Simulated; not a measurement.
# Into the molecule: C₈ alkane, amine ends, between Au electrodes

The density of states of C₈ alkane, amine ends, between Au electrodes, layer by layer along the current (PBE). Dotted lines bound the molecule, the dashed one is the Fermi level; the scale's end colour stands for higher values too. Spin–orbit coupling is left out.

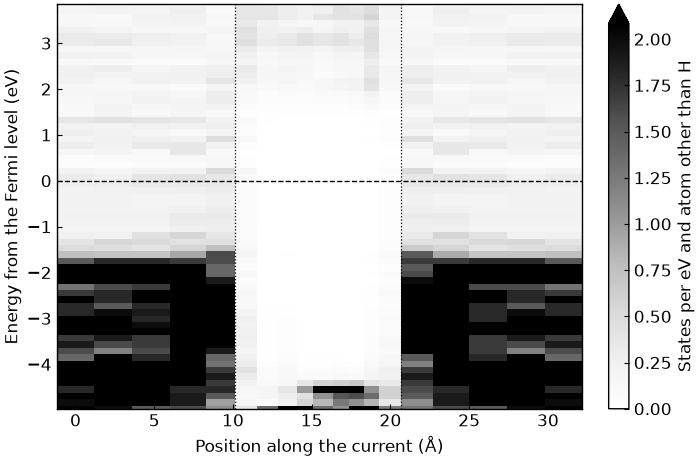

Within 0.15 eV of the Fermi level the electrodes' full layers have about 0.33 states per eV and atom. In the molecule's layers it is about 0.081 (N), 0.00034 to 0.011 (C) and about 0.042 (C/N), counted for each atom other than hydrogen. How many electrons get through, the map alone doesn't tell. Semilocal functionals put a molecule's levels too close to the Fermi level, which as a rule makes such junctions conduct too well.

Unless a measurement is named, the values are calculated.

Run time: 11 min on 1 × NVIDIA GB200 (shared by up to 2 runs) with 16 threads of Arm Neoverse V2, shared host (SCF, transmission and DOS, PBE, H10Au37C4N, 104 atoms, k-mesh 4×4×1, cutoff 420 eV).
